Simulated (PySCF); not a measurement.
## NMR shielding calculation of C5H7Cl

- system: C5H7Cl, SMILES ClC=C1CCC1
- method: GIAO LC-wPBE/Sadlej pVTZ NMR shielding, non-relativistic, gas phase (PySCF 2.14.0)

The geometry comes from this level: GFN2-xTB. It belongs to a series of runs on one base structure; here: LC-wPBE/Sadlej pVTZ. Figures and captions count atoms from 1; the log counts them from 0 in places.

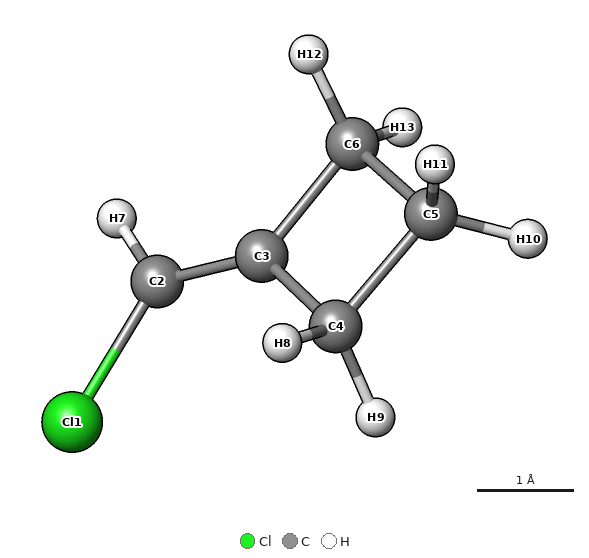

The structure (ball-and-stick view, seen at a tilt; atoms are numbered from 1 in the order of the input). Bond lengths as drawn: C–C 1.32 to 1.54 Å, C–Cl 1.73 Å and C–H 1.08 to 1.09 Å.

Summary:

```json
{"quantity": "outcome", "value": "converged"}
{"quantity": "total energy", "value": "−654.683894 hartree"}
{"quantity": "HOMO", "value": "−9.49 eV"}
{"quantity": "LUMO", "value": "0.89 eV"}
{"quantity": "dipole moment", "value": "2.20 D"}
{"quantity": "isotropic shielding, Cl", "value": "804.7 ppm"}
{"quantity": "isotropic shielding, C", "value": "47.2 to 188.8 ppm"}
{"quantity": "isotropic shielding, H", "value": "25.9 to 30.1 ppm"}
{"quantity": "hardware", "value": "1 CPU thread, shared host"}
{"quantity": "wall time", "value": "61 s"}
{"quantity": "peak memory", "value": "0.86 GiB"}
```

Remarks:

Settings chosen away from the usual ones: LC-wPBE/Sadlej pVTZ.

Input file:
```
{"job": {"kind": "nmr", "xc": "LC-wPBE", "basis": "Sadlej pVTZ", "pop": false}, "charge": 0, "multiplicity": 1}
Cl     2.926198    -1.111211     0.702506
C      1.845319     0.235938     0.604721
C      0.599236     0.101210     0.198962
C     -0.231249    -1.065221    -0.251034
C     -1.417450    -0.102560    -0.447685
C     -0.533588     1.073166     0.011708
H      2.287568     1.173155     0.901851
H      0.131250    -1.547392    -1.157987
H     -0.373454    -1.829726     0.511639
H     -2.266188    -0.302623     0.201632
H     -1.766854    -0.025242    -1.474316
H     -0.347157     1.833308    -0.745727
H     -0.858018     1.567686     0.926003
```

The first line tells a small driver script what to run in PySCF; the rest is the geometry in Å.

Launch command:
```bash
OMP_NUM_THREADS=1 python <driver script> task.json out
```

Output:
```
coarse grid: 11400 points
cycle   1  E = -654.6282784769  dE =  1.200e+00  |g| = 3.223e-01  |ddm| = 3.549e+01
cycle   2  E = -654.6495433575  dE = -2.126e-02  |g| = 1.951e-01  |ddm| = 3.575e+00
cycle   3  E = -654.6580519645  dE = -8.509e-03  |g| = 6.329e-02  |ddm| = 1.239e+00
cycle   4  E = -654.6591019111  dE = -1.050e-03  |g| = 1.599e-02  |ddm| = 5.013e-01
cycle   5  E = -654.6591709152  dE = -6.900e-05  |g| = 5.778e-03  |ddm| = 1.451e-01
cycle   6  E = -654.6591826482  dE = -1.173e-05  |g| = 1.284e-03  |ddm| = 1.377e-01
cycle   7  E = -654.6591834641  dE = -8.159e-07  |g| = 4.152e-04  |ddm| = 2.355e-02
final grid: 105392 points
cycle   8  E = -654.6838900427  dE = -4.943e-05  |g| = 3.838e-03  |ddm| = 4.818e-01
cycle   9  E = -654.6838923391  dE = -2.296e-06  |g| = 2.672e-03  |ddm| = 1.292e-01
cycle  10  E = -654.6838940914  dE = -1.752e-06  |g| = 3.733e-04  |ddm| = 3.068e-02
cycle  11  E = -654.6838941264  dE = -3.505e-08  |g| = 2.133e-04  |ddm| = 6.571e-03
cycle  12  E = -654.6838941377  dE = -1.128e-08  |g| = 4.521e-05  |ddm| = 2.427e-03
cycle  13  E = -654.6838941383  dE = -6.212e-10  |g| = 1.171e-05  |ddm| = 5.734e-04
```

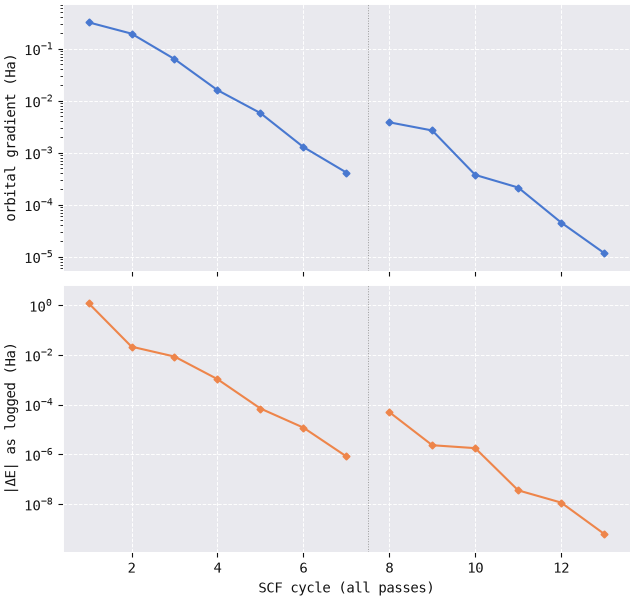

Convergence of the self-consistent field: orbital gradient and size of the energy change against the SCF cycle. The dotted line marks the change from a coarse to the final integration grid. The first 7 cycles use a coarse grid, the final grid takes over at cycle 8, and the field converges after 13 cycles in all.

```
converged SCF energy = -654.6838941383

GIAO shielding tensors (ppm)
atom      isotropic    diamagn.    paramagn.     s11        s22        s33       span
  0 Cl     804.683    1145.781    -341.099    598.336    820.812    994.900    396.564
  1 C       78.553     220.760    -142.207    -21.323    120.514    136.468    157.790
  2 C       47.183     170.166    -122.983    -49.941     47.575    143.916    193.857
  3 C      174.907     276.735    -101.828    162.358    166.420    195.943     33.584
  4 C      188.800     195.692      -6.891    176.092    177.389    212.920     36.828
  5 C      174.192     261.244     -87.051    161.843    162.413    198.322     36.479
  6 H       25.898      32.643      -6.745     22.351     26.889     28.455      6.104
  7 H       29.221      41.561     -12.340     25.066     28.989     33.608      8.542
  8 H       29.219      41.558     -12.339     25.058     28.974     33.625      8.566
  9 H       30.093      25.151       4.942     26.703     27.870     35.706      9.003
 10 H       30.115      25.151       4.963     26.740     27.856     35.747      9.007
 11 H       29.274      41.413     -12.139     25.448     28.025     34.348      8.900
 12 H       29.271      41.375     -12.104     25.454     27.992     34.366      8.912
```

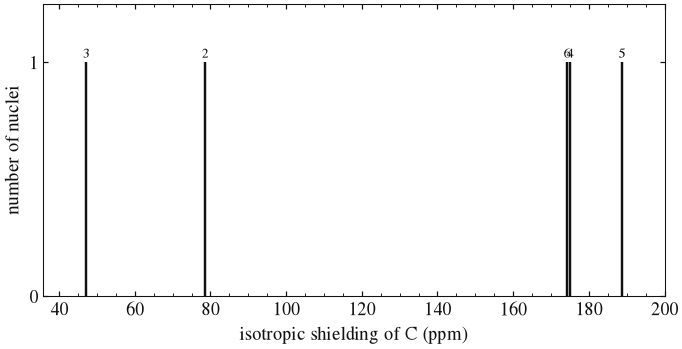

Isotropic shieldings of the carbon nuclei in this fixed geometry, labelled by atom number; shielding grows to the right, so chemical shift grows to the left. The least shielded is C3 (47.2 ppm), the most shielded C5 (188.8 ppm).

Hardware: one thread of Intel Xeon Platinum 8488C. The machine was shared with other jobs.
